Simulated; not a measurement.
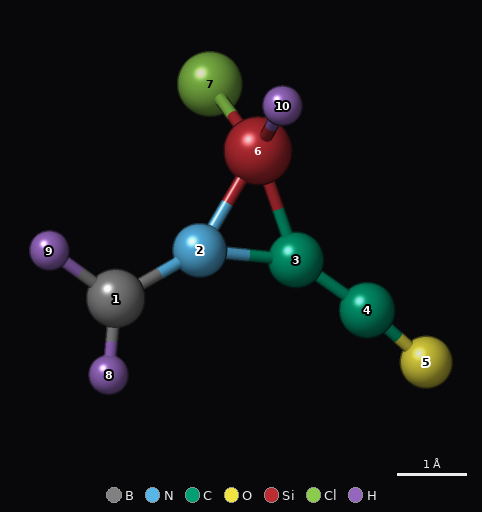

This is the input geometry for a relaxation of C₂H₃BClNOSi. The picture is a ball-and-stick view, seen at a tilt.

The run was meant to prepare an end point of a later path (torsion) calculation, from a guessed geometry; whether the relaxed structure still is that end point isn't judged here.

Computed with RKS r2SCAN/STO-3G.

Input file:
```yaml
crystal:
  periodic: [false, false, false]
  atoms:
    - { symbol: B, position_ang: [-1.203, -0.3293, 1.5685] }
    - { symbol: "N", position_ang: [-0.28, 0.0341, 0.4379] }
    - { symbol: C, position_ang: [0.5639, -0.4638, -0.7476] }
    - { symbol: C, position_ang: [1.0934, -1.4448, -1.4698] }
    - { symbol: O, position_ang: [1.4228, -2.4036, -2.18] }
    - { symbol: Si, position_ang: [0.6136, 1.2234, -0.4072] }
    - { symbol: Cl, position_ang: [-0.6075, 2.3386, -1.647] }
    - { symbol: H, position_ang: [-1.5548, -1.3828, 1.7317] }
    - { symbol: H, position_ang: [-1.6649, 0.5987, 2.2846] }
    - { symbol: H, position_ang: [1.6997, 1.7783, 0.4318] }
basis:
  gaussian: { orbitals: STO-3G }
hamiltonian:
  xc: r2scan
relax:
  f_tol: 0.015
  max_steps: 40
output:
  orbitals: {}
```

Launched with:
```bash
dft run input.yaml --threads 1 --pin off --max-ram 2048MiB --backend cpu --events-out ev --progress --plain --runs-dir out
```

Question: Where does the relaxation end?

Answer: O5 moves most after the best rigid fit: 0.52 Å. Largest moves by element: O 0.52 Å, H 0.45 Å, Cl 0.37 Å, C 0.36 Å, B 0.21 Å, Si 0.15 Å. Near-neighbour distances that change, for instance: B1–N2 1.504 → 1.388 Å, B1–H9 1.260 → 1.172 Å, C3–Si6 1.722 → 1.786 Å, B1–H8 1.123 → 1.172 Å. Bond angles that change, for instance: Cl7–Si6–H10 124.8° → 109.8°, N2–C3–C4 151.3° → 136.8°, C4–C3–Si6 145.0° → 159.4°. After 13 geometry steps the energy has fallen by 1.071 eV. Largest force component: 3.5 eV/Å at the start, 0.012 eV/Å at the end.

History of the run:

| step | E − E(0), eV | largest force component, eV/Å |
| --- | --- | --- |
| 0 | 0.0000 | 3.5077 |
| 1 | -0.8270 | 1.4736 |
| 2 | -0.9429 | 1.1932 |
| 3 | -1.0165 | 0.5126 |
| 4 | -1.0373 | 0.5204 |
| 5 | -1.0554 | 0.1792 |
| 6 | -1.0632 | 0.1359 |
| 7 | -1.0677 | 0.1276 |
| 8 | -1.0687 | 0.1357 |
| 9 | -1.0702 | 0.0981 |
| 10 | -1.0706 | 0.0693 |
| 11 | -1.0710 | 0.0896 |
| 12 | -1.0714 | 0.0217 |
| 13 | -1.0715 | 0.0120 |

The structure at the end:

```xyz
10

B    -1.1193   -0.4376    1.4069
N    -0.2651    0.1077    0.4583
C     0.5885   -0.3938   -0.6702
C     0.8447   -1.5539   -1.2369
O     1.1310   -2.6049   -1.7988
Si    0.6067    1.3697   -0.3874
Cl   -0.4662    2.6743   -1.6184
H    -1.2890   -1.5965    1.4375
H    -1.6412    0.2997    2.1541
H     1.6932    2.0842    0.2577
```

After the run, drawn alike:

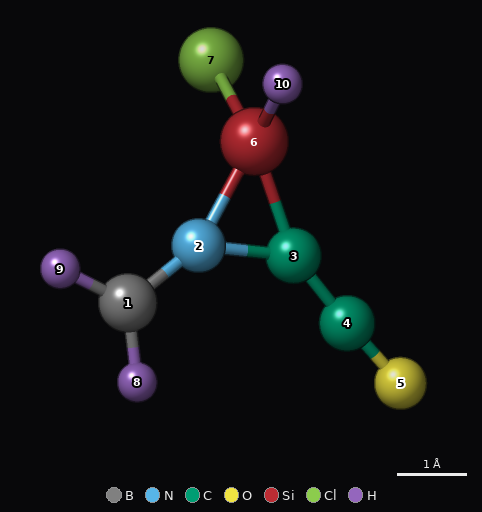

Limits of the set-up: STO-3G is a minimal basis, so the numbers are rough.

Cost: the r2SCAN/STO-3G relaxation behind this (10 atoms in its input) needed 58 s of wall time on one thread of Intel Xeon Platinum 8488C (Sapphire Rapids), with a peak memory of 0.25 GiB. The host was shared with other jobs. The program was a development build.
